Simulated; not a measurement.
Single-point calculation, with input and output: WCl6

- system: WCl6 (Pm-3m, 7 atoms in the cell)
- method: DFT PBE, scalar-relativistic, plane waves, PAW, spin-polarised

The structure was made by swapping elements on the sites of another compound; it need not be a known phase. It belongs to a series of runs on one base structure; here: CaB6 type (Pm-3m, No. 221). Figures and captions count atoms from 1; the log counts them from 0 in places.

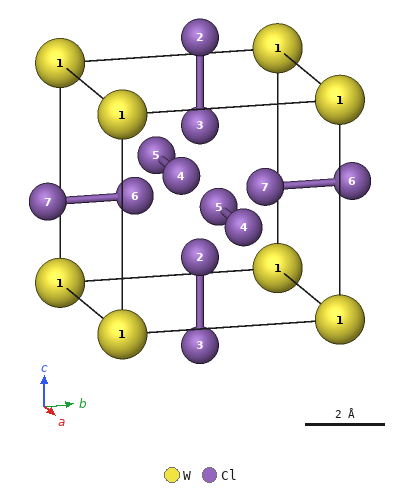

The structure as given in the input (ball-and-stick view of the cell of the calculation, seen slightly off an axis; atoms are numbered from 1 in the order of the input).

### The input
```yaml
crystal:
  lattice:
    - [5.7884991752, 0.0, 0.0]
    - [0.0, 5.7884991752, 0.0]
    - [0.0, 0.0, 5.7884991752]
  atoms:
    - { symbol: W, position: [0.0, 0.0, 0.0] }
    - { symbol: Cl, position: [0.5, 0.5, 0.2] }
    - { symbol: Cl, position: [0.5, 0.5, 0.8] }
    - { symbol: Cl, position: [0.2, 0.5, 0.5] }
    - { symbol: Cl, position: [0.8, 0.5, 0.5] }
    - { symbol: Cl, position: [0.5, 0.2, 0.5] }
    - { symbol: Cl, position: [0.5, 0.8, 0.5] }
basis:
  ecutwfc: 420
kpoints:
  mp_grid: { grid: [4, 4, 4] }
hamiltonian:
  xc: pbe
scf:
  occupations: { method: gaussian, width: 0.1 }
  lower_state_search: "off"
output:
  forces: true
  stress: true
  eigenvalues: true
  populations: true
magnetization:
  spin_polarized: true
```

Launched with:
```bash
dft run input.yaml --threads 1 --pin off --max-ram 2560MiB --backend cpu --events-out ev --progress --plain --runs-dir out
```

### The program's output
```
band count auto-derived: 37 (N_el = 56.0; filled up to band 28; 35 by the electrons, moments and atoms)
Engine: dft, aarch64-unknown-linux-gnu
Pseudopotentials: kind: paw
Pseudopotential: W, paw, valence charge 14, recommended cutoff 420 eV (normal), W.paw
Pseudopotential: Cl, paw, valence charge 7, recommended cutoff 420 eV (normal), Cl.paw
Functional definition: PBE
  parameter kappa = 0.804
  parameter beta = 0.06672455060314922
  exchange = pbe_x(kappa = kappa, mu = beta*pi^2/3)
  correlation = pbe_c(beta = beta)
Crystal: 7 atoms, lattice volume = 193.954 Å³
Basis set: ecut = 420 eV, 3791 PW (Γ), exchange–correlation on 80×80×80 points (8 copies of the dense FFT grid, shifted against one another)
Bands: 37, of which v1, the nominal top of the filled ones, is band 28 counted from 1 (27 counted from 0)
Symmetry: 48 space group operations
Space group: Pm-3m (ITA 221), of the structure as read, at distance tolerance 5.8e-5 Å
k-points: 10 of 64
Non-local potential: W, projectors of the file, l = 0: 3, l = 1: 2, l = 2: 2, l = 3: 1
Non-local potential: Cl, projectors of the file, l = 0: 2, l = 1: 2, l = 2: 2
PAW form: soft (Blöchl's): semilocal exchange-correlation on the pseudo side does not see the compensation charge
PAW one-centre angular grid: W, 590 points (default); XC on 64 Gauss nodes
PAW one-centre angular grid: Cl, 110 points (default); XC on 64 Gauss nodes
Initial wavefunctions: pseudopotential atomic-orbital guess
Functional: x = pbe(κ = 0.804, μ = 0.2195149727645171), c = pbe(β = 0.06672455060314922)
SCF iter   1: F=—  HF=-16855.866655 eV  |F-HF|=—  |Δ(HF+E_count)|=         —  Δρ=8.36e-2 (↑8.36e-2 ↓8.36e-2)  dr2=2.27e2  dr2_m=0.00e0  M=0.000 μB ∫|m|=0.000 μB  β_m=0.30  ethr=3.10e-3  ⟨swp⟩=7.7  Hψ=1578  notcnv=0  defer=1
preconditioner: auto → Kerker (q_TF=auto, 2.218 Å⁻¹)  [metal: Δε(μ)=0.070 eV  Ē_g=7.975 eV  σ=0.100 eV  W_gap=0.35  n_scr=32 (ndim 8)  ℏωp=18.5 eV  f_vac=0.078  D(μ)=3.80/eV (n_scr^D=26)]
spin=Collinear: Kerker preconditioning applied to the charge; magnetization (m = ρ↑ − ρ↓) channel mixes plain (no charge-response kernel on spin).
SCF iter   2: F=—  HF=-16850.942756 eV  |F-HF|=—  |Δ(HF+E_count)|=    4.92e0  Δρ=5.37e-2 (↑5.37e-2 ↓5.37e-2)  dr2=7.91e1  dr2_m=0.00e0  M=0.000 μB ∫|m|=0.000 μB  β_m=0.24  ethr=3.10e-3  ⟨swp⟩=3.2  Hψ=860  notcnv=0  defer=28
SCF iter   3: F=—  HF=-16844.558033 eV  |F-HF|=—  |Δ(HF+E_count)|=    6.38e0  Δρ=2.82e-2 (↑2.82e-2 ↓2.82e-2)  dr2=1.79e1  dr2_m=0.00e0  M=0.000 μB ∫|m|=0.000 μB  β_m=0.07  ethr=3.10e-3  ⟨swp⟩=3.0  Hψ=584  notcnv=0  defer=30
SCF iter   4: F=—  HF=-16846.360584 eV  |F-HF|=—  |Δ(HF+E_count)|=    1.80e0  Δρ=6.32e-2 (↑6.32e-2 ↓6.32e-2)  dr2=1.36e2  dr2_m=0.00e0  M=0.000 μB ∫|m|=0.000 μB  β_m=0.07  ethr=3.10e-3  ⟨swp⟩=2.7  Hψ=601  notcnv=0  defer=4  recentre
SCF iter   5: F=—  HF=-16844.005316 eV  |F-HF|=—  |Δ(HF+E_count)|=    2.36e0  Δρ=1.91e-2 (↑1.91e-2 ↓1.91e-2)  dr2=9.73e0  dr2_m=0.00e0  M=0.000 μB ∫|m|=0.000 μB  β_m=0.18  ethr=3.10e-3  ⟨swp⟩=2.5  Hψ=535  notcnv=0  defer=22
SCF iter   6: F=—  HF=-16844.489240 eV  |F-HF|=—  |Δ(HF+E_count)|=   4.84e-1  Δρ=3.95e-2 (↑3.95e-2 ↓3.95e-2)  dr2=5.06e1  dr2_m=0.00e0  M=0.000 μB ∫|m|=0.000 μB  β_m=0.20  ethr=3.10e-3  ⟨swp⟩=2.0  Hψ=524  notcnv=0  defer=4  recentre
SCF iter   7: F=—  HF=-16844.457479 eV  |F-HF|=—  |Δ(HF+E_count)|=   3.18e-2  Δρ=3.91e-2 (↑3.91e-2 ↓3.91e-2)  dr2=4.95e1  dr2_m=0.00e0  M=0.000 μB ∫|m|=0.000 μB  β_m=0.21  ethr=3.10e-3  ⟨swp⟩=1.0  Hψ=407  notcnv=0  defer=4
SCF iter   8: F=—  HF=-16843.915662 eV  |F-HF|=—  |Δ(HF+E_count)|=   5.42e-1  Δρ=2.54e-2 (↑2.54e-2 ↓2.54e-2)  dr2=2.19e1  dr2_m=0.00e0  M=0.000 μB ∫|m|=0.000 μB  β_m=0.23  ethr=3.10e-3  ⟨swp⟩=1.0  Hψ=357  notcnv=0  defer=4
SCF iter   9: F=—  HF=-16843.871416 eV  |F-HF|=—  |Δ(HF+E_count)|=   4.42e-2  Δρ=2.41e-2 (↑2.41e-2 ↓2.41e-2)  dr2=1.94e1  dr2_m=0.00e0  M=0.000 μB ∫|m|=0.000 μB  β_m=0.33  ethr=3.10e-3  ⟨swp⟩=1.0  Hψ=450  notcnv=0  defer=4
SCF iter  10: F=—  HF=-16843.736449 eV  |F-HF|=—  |Δ(HF+E_count)|=   1.35e-1  Δρ=1.09e-2 (↑1.09e-2 ↓1.09e-2)  dr2=3.68e0  dr2_m=0.00e0  M=0.000 μB ∫|m|=0.000 μB  β_m=0.50  ethr=3.10e-3  ⟨swp⟩=1.6  Hψ=379  notcnv=0  defer=6
SCF iter  11: F=—  HF=-16838.867747 eV  |F-HF|=—  |Δ(HF+E_count)|=    4.87e0  Δρ=7.25e-2 (↑7.25e-2 ↓5.61e-2)  dr2=2.81e0  dr2_m=7.14e0  M=11.397 μB ∫|m|=11.397 μB  ethr=3.10e-3  ⟨swp⟩=1.4  Hψ=457  notcnv=0  defer=5
Mixer restart at iter 11: flushing history
SCF iter  12: F=—  HF=-16846.336051 eV  |F-HF|=—  |Δ(HF+E_count)|=         —  Δρ=2.43e-2 (↑2.43e-2 ↓1.95e-2)  dr2=3.26e0  dr2_m=5.72e-1  M=8.155 μB ∫|m|=8.170 μB  β_m=0.50  ethr=3.10e-3  ⟨swp⟩=4.1  Hψ=1861  notcnv=0  defer=35
SCF iter  13: F=—  HF=-16846.003434 eV  |F-HF|=—  |Δ(HF+E_count)|=   3.33e-1  Δρ=1.43e-2 (↑1.42e-2 ↓1.43e-2)  dr2=9.01e-1  dr2_m=2.96e-1  M=7.534 μB ∫|m|=7.547 μB  β_m=0.75  ethr=3.10e-3  ⟨swp⟩=2.2  Hψ=1089  notcnv=0  defer=39
SCF iter  14: F=—  HF=-16847.000572 eV  |F-HF|=—  |Δ(HF+E_count)|=   9.97e-1  Δρ=4.22e-2 (↑4.22e-2 ↓1.86e-2)  dr2=1.80e1  dr2_m=9.41e-1  M=4.265 μB ∫|m|=4.289 μB  β_m=0.87  ethr=1.61e-3  ⟨swp⟩=2.5  Hψ=986  notcnv=0  defer=39  recentre
SCF iter  15: F=—  HF=-16846.420623 eV  |F-HF|=—  |Δ(HF+E_count)|=   5.80e-1  Δρ=1.47e-2 (↑1.47e-2 ↓1.12e-2)  dr2=2.29e0  dr2_m=1.88e-1  M=5.153 μB ∫|m|=5.181 μB  β_m=0.94  ethr=1.61e-3  ⟨swp⟩=2.5  Hψ=877  notcnv=0  defer=39
SCF iter  16: F=—  HF=-16846.469948 eV  |F-HF|=—  |Δ(HF+E_count)|=   4.93e-2  Δρ=9.35e-3 (↑9.35e-3 ↓4.70e-3)  dr2=8.70e-1  dr2_m=5.37e-2  M=5.024 μB ∫|m|=5.061 μB  β_m=0.85  ethr=1.61e-3  ⟨swp⟩=1.5  Hψ=847  notcnv=0  defer=39
SCF iter  17: F=—  HF=-16846.485678 eV  |F-HF|=—  |Δ(HF+E_count)|=   1.57e-2  Δρ=1.08e-2 (↑1.08e-2 ↓2.53e-3)  dr2=1.15e0  dr2_m=5.01e-2  M=4.896 μB ∫|m|=5.017 μB  β_m=0.92  ethr=1.55e-3  ⟨swp⟩=1.5  Hψ=762  notcnv=0  defer=39
SCF iter  18: F=—  HF=-16846.448778 eV  |F-HF|=—  |Δ(HF+E_count)|=   3.69e-2  Δρ=6.90e-3 (↑6.90e-3 ↓2.14e-3)  dr2=5.14e-1  dr2_m=2.05e-2  M=5.032 μB ∫|m|=5.156 μB  β_m=0.69  ethr=1.55e-3  ⟨swp⟩=1.5  Hψ=757  notcnv=0  defer=39
SCF iter  19: F=—  HF=-16846.436654 eV  |F-HF|=—  |Δ(HF+E_count)|=   1.21e-2  Δρ=5.17e-3 (↑5.17e-3 ↓1.35e-3)  dr2=2.86e-1  dr2_m=1.09e-2  M=5.079 μB ∫|m|=5.252 μB  β_m=0.53  ethr=9.17e-4  ⟨swp⟩=1.0  Hψ=722  notcnv=0  defer=39
SCF iter  20: F=—  HF=-16846.429728 eV  |F-HF|=—  |Δ(HF+E_count)|=   6.93e-3  Δρ=3.55e-3 (↑3.55e-3 ↓9.37e-4)  dr2=1.29e-1  dr2_m=5.32e-3  M=5.141 μB ∫|m|=5.332 μB  β_m=0.52  ethr=5.11e-4  ⟨swp⟩=1.1  Hψ=702  notcnv=0  defer=39
SCF iter  21: F=—  HF=-16846.423800 eV  |F-HF|=—  |Δ(HF+E_count)|=   5.93e-3  Δρ=4.60e-4 (↑4.60e-4 ↓1.14e-4)  dr2=1.27e-3  dr2_m=1.00e-4  M=5.273 μB ∫|m|=5.512 μB  β_m=0.76  ethr=2.30e-4  ⟨swp⟩=1.0  Hψ=776  notcnv=0  defer=40
SCF iter  22: F=—  HF=-16846.423804 eV  |F-HF|=—  |Δ(HF+E_count)|=   3.81e-6  Δρ=2.15e-4 (↑2.15e-4 ↓8.17e-5)  dr2=3.84e-4  dr2_m=2.42e-5  M=5.251 μB ∫|m|=5.495 μB  β_m=0.87  ethr=2.27e-6  ⟨swp⟩=1.1  Hψ=703  notcnv=0  defer=40
SCF iter  23: F=—  HF=-16846.423839 eV  |F-HF|=—  |Δ(HF+E_count)|=   3.46e-5  Δρ=9.09e-5 (↑9.09e-5 ↓3.14e-5)  dr2=8.23e-5  dr2_m=3.75e-6  M=5.253 μB ∫|m|=5.500 μB  β_m=0.93  ethr=6.86e-7  ⟨swp⟩=1.4  Hψ=716  notcnv=0  defer=40
SCF iter  24: F=—  HF=-16846.423995 eV  |F-HF|=—  |Δ(HF+E_count)|=   1.56e-4  Δρ=9.08e-6 (↑9.08e-6 ↓7.26e-6)  dr2=7.29e-7  dr2_m=4.28e-8  M=5.256 μB ∫|m|=5.503 μB  β_m=0.97  ethr=1.47e-7  ⟨swp⟩=1.9  Hψ=818  notcnv=0  defer=40
SCF iter  25: F=—  HF=-16846.423997 eV  |F-HF|=—  |Δ(HF+E_count)|=   2.07e-6  Δρ=5.16e-6 (↑5.16e-6 ↓2.38e-6)  dr2=3.12e-7  dr2_m=1.09e-8  M=5.257 μB ∫|m|=5.503 μB  β_m=0.98  ethr=1.30e-9  ⟨swp⟩=2.4  Hψ=1109  notcnv=0  defer=40
SCF iter  26: F=-16846.423997 eV  HF=-16846.423997 eV  |F-HF|=5.48e-9  |Δ(HF+E_count)|=   2.56e-7  Δρ=1.09e-6 (↑1.09e-6 ↓4.10e-7)  dr2=8.97e-9  dr2_m=4.83e-10  M=5.257 μB ∫|m|=5.503 μB  ethr=1.79e-10  ⟨swp⟩=7.8  Hψ=3086  notcnv=0
SCF 1 converged in 26 iterations: F = -16846.423997 eV  dr2 = 8.97e-9
  greatest PAW one-centre occupation: 0.999 electrons in one spin orbital (limit 2), on the W atom at site 0 (counted from 0), in its partial waves of l = 0
```

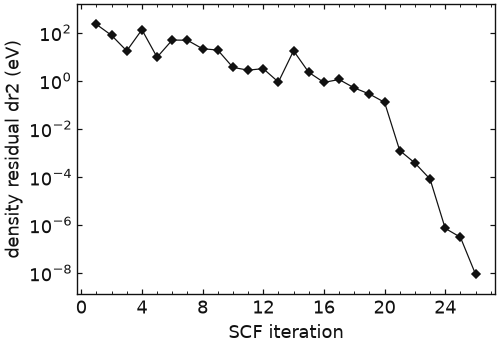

Convergence of the self-consistent field: density residual dr2 against the SCF iteration. The residual falls unevenly and jumps up by a factor of two or more 3 times on the way down.

```
SCF converged after 26 iterations
Magnetization: 5.2567 μB (30.6283 up, 25.3717 down)
Absolute magnetization: 5.5026 μB (∫|ρ↑−ρ↓|, with the PAW one-centre terms)
Spin contamination: 0.2624 ħ² per cell (⟨S²⟩ above its minimum at these occupations)
Per-site moments (μB) at R_I (Å): [(4.908112399199092, 1.754635082775459), (-0.015086703021853286, 0.955102363908), (-0.015086703021853349, 0.955102363908), (-0.015086703021853219, 0.955102363908), (-0.015086703021853226, 0.955102363908), (-0.015086703021853031, 0.955102363908), (-0.01508670302185304, 0.955102363908)]
Free energy (F): -16846.423997 eV
Harris-Foulkes:  -16846.423997 eV  (|F-HF|=5.48e-9)
Internal energy: -16846.372651 eV  (E = F + TS)
E sigma→0 (E₀):  -16846.398324 eV
Entropy (-TS):   -0.051346 eV (-7.335 meV/atom)
Fermi energy:    3.878472 eV
--- Per-component energies (eV) ---
  E_band       = -453.241436
  E_kinetic    = 1430.711350
  E_local      = -3361.406549  (includes V_loc(G=0)·N_el)
  E_nonlocal   = 183.289669
  E_hartree    = 1184.470270
  E_xc         = -908.948621
  E_vxc        = -970.244812  (∫ρ·V_xc dr)
  E_paw        = -12516.765718  (= ΣΔE_a)
  E_vpaw       = -104.531138  (= ΣTr[D̂ρ^β])
  E_aug_tail   = 0.000503  (compensation charges beyond the density's cutoff)
  E_ewald      = -2857.723556
  E_smearing   = -0.051346  (= −TS)
  E_closure    = -0.000000  (closes the sum)
  Σ components = -16846.423997   (vs F -16846.423997, Δ=0.00e0)
--- Forces (eV/Å), atoms counted from 1 ---
  atom   1  W     -0.00000000    -0.00000000    -0.00000000
  atom   2  Cl    -0.00000000     0.00000000    -5.08216797
  atom   3  Cl    -0.00000000     0.00000000     5.08216797
  atom   4  Cl    -5.08216797    -0.00000000     0.00000000
  atom   5  Cl     5.08216797     0.00000000     0.00000000
  atom   6  Cl     0.00000000    -5.08216797     0.00000000
  atom   7  Cl    -0.00000000     5.08216797     0.00000000
  max |Σ_I F_I| component: 1.78e-15 eV/Å
--- Stress (GPa, compression-positive) ---
       16.067245      -0.000000       0.000000
        0.000000      16.067245       0.000000
        0.000000       0.000000      16.067245
  P = ⅓ Tr σ = 16.0672 GPa (160.672 kbar)
--- Band table (eV; the first three rows and the last of 20) ---
  k-point 0 ↑: bands = ["-69.8155", "-34.3753", "-34.3753", "-34.3753", "-15.0165", "-11.6053", "-11.6053", "-11.2133", "-11.2133", "-11.2133", "-5.2857", "-1.2876", "-1.2876", "-1.2876", "-0.5611", "-0.5611", "-0.5611", "0.6121", "0.6121", "0.6121", "0.8708", "0.8708", "2.3192", "3.5387", "3.5387", "3.7218", "3.7218", "3.7218", "3.7892", "3.7892", "3.7892", "4.5527", "4.5527", "4.5527", "8.8366", "8.8366", "8.8366"]
  k-point 1 ↑: bands = ["-69.8155", "-34.3754", "-34.3754", "-34.3754", "-14.9224", "-12.3532", "-11.6047", "-11.2105", "-11.2105", "-10.4980", "-4.8861", "-1.7960", "-1.6116", "-1.6116", "-1.2830", "-0.3828", "-0.3828", "0.5676", "0.8725", "0.9976", "0.9976", "1.0389", "2.6738", "3.5256", "3.5256", "3.5892", "3.6000", "3.7029", "3.8783", "3.8783", "4.2846", "4.4731", "4.4731", "4.5529", "7.5967", "8.6121", "8.6121"]
  k-point 2 ↑: bands = ["-69.8155", "-34.3754", "-34.3753", "-34.3753", "-14.8097", "-12.7700", "-11.6041", "-11.2077", "-11.2077", "-10.1362", "-3.9813", "-3.2303", "-1.8229", "-1.8229", "-1.2784", "-0.3149", "-0.3149", "0.5249", "0.8741", "0.9175", "1.4526", "1.4526", "3.1976", "3.4680", "3.4680", "3.6290", "3.6290", "3.6374", "3.6817", "3.6841", "4.5289", "4.5289", "4.5532", "4.6428", "6.7465", "8.3949", "8.3949"]
  k-point 9 ↓: bands = ["-68.1424", "-32.0849", "-32.0849", "-32.0849", "-14.2423", "-12.7843", "-12.7843", "-12.7843", "-9.2426", "-9.2426", "-3.0904", "-3.0904", "-3.0904", "-2.2691", "-2.2691", "-2.2691", "-0.5554", "2.0960", "2.0960", "2.0960", "2.4194", "2.4194", "2.4194", "2.7316", "2.7316", "2.7316", "5.1508", "6.2812", "6.2812", "6.6677", "6.6677", "6.6677", "6.9000", "6.9000", "8.5780", "8.5780", "8.5780"]
--- Löwdin populations: 7 sites ---
  site symbol       q [e]    m [muB]
     0      W     13.5904     5.4152
     1     Cl      6.9932    -0.0271
     2     Cl      6.9932    -0.0271
     3     Cl      6.9932    -0.0271
     4     Cl      6.9932    -0.0271
     5     Cl      6.9932    -0.0271
     6     Cl      6.9932    -0.0271
  spilling = 0.008048 (of n_electrons = 56.000000)
```

### File populations.tsv
```
# site	symbol	l	j	q_up	q_dn
# orbitals = lowdin
# n_electrons = 56.000000
# spilling = 0.008048
0	W	0_5S	-	0.999968	0.999968
0	W	0_6S	-	0.983669	0.054636
0	W	1_5P	-	2.999625	2.999909
0	W	2_5D	-	4.519531	0.033093
1	Cl	0_3S	-	0.994921	0.995249
1	Cl	1_3P	-	2.488125	2.514863
2	Cl	0_3S	-	0.994921	0.995249
2	Cl	1_3P	-	2.488125	2.514863
3	Cl	0_3S	-	0.994921	0.995249
3	Cl	1_3P	-	2.488125	2.514863
4	Cl	0_3S	-	0.994921	0.995249
4	Cl	1_3P	-	2.488125	2.514863
5	Cl	0_3S	-	0.994921	0.995249
5	Cl	1_3P	-	2.488125	2.514863
6	Cl	0_3S	-	0.994921	0.995249
6	Cl	1_3P	-	2.488125	2.514863
```

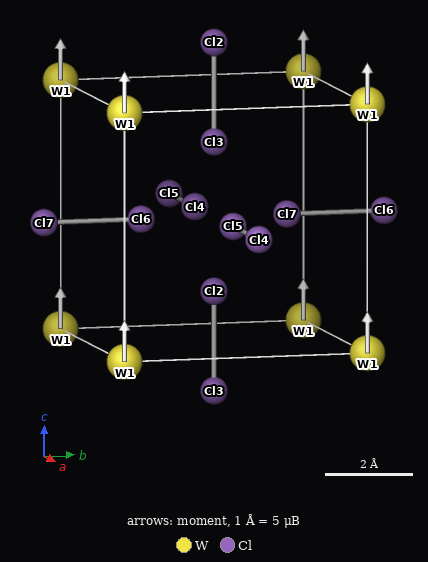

Magnetic moments of the sites as white arrows (ball-and-stick view of the cell of the calculation, seen slightly off an axis; atoms are numbered from 1 in the order of the input); small moments hardly show. The run is collinear, so the axis drawn is arbitrary. Site moments: W1 (4.91 μB). They are counted near the atoms and needn't add up to the moment of the cell.

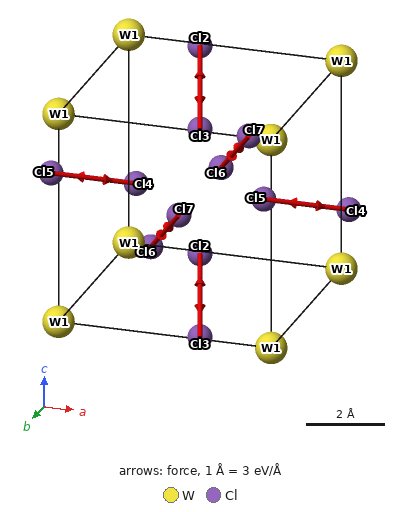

Forces on the atoms as red arrows (ball-and-stick view of the cell of the calculation, seen at an oblique angle; atoms are numbered from 1 in the order of the input). The largest act on all 6 Cl atoms (5.08 eV/Å). The geometry is not a stationary point of this energy.

### Results in brief

- outcome: converged
- space group (tolerance 0.01 Å): Pm-3m (221)
- electrons treated: 56
- free energy: −16846.4240 eV
- Fermi energy: 3.878 eV
- gap on the k-point mesh: none (metallic)
- net moment of the cell: 5.26 μB
- integrated absolute moment: 5.50 μB
- pressure: 16.07 GPa
- largest force (length of the vector): 5.082 eV/Å
- hardware: 1 thread of Arm Neoverse N1, 24 GiB of memory available, shared host
- wall time: 29 s
- peak memory: 0.46 GiB

### Remarks

The program warns: spin is on but no starting moments are given. Spin–orbit coupling is left out, which matters for W. The cell is under a pressure of 16.1 GPa at this level, so it is not at its equilibrium volume.
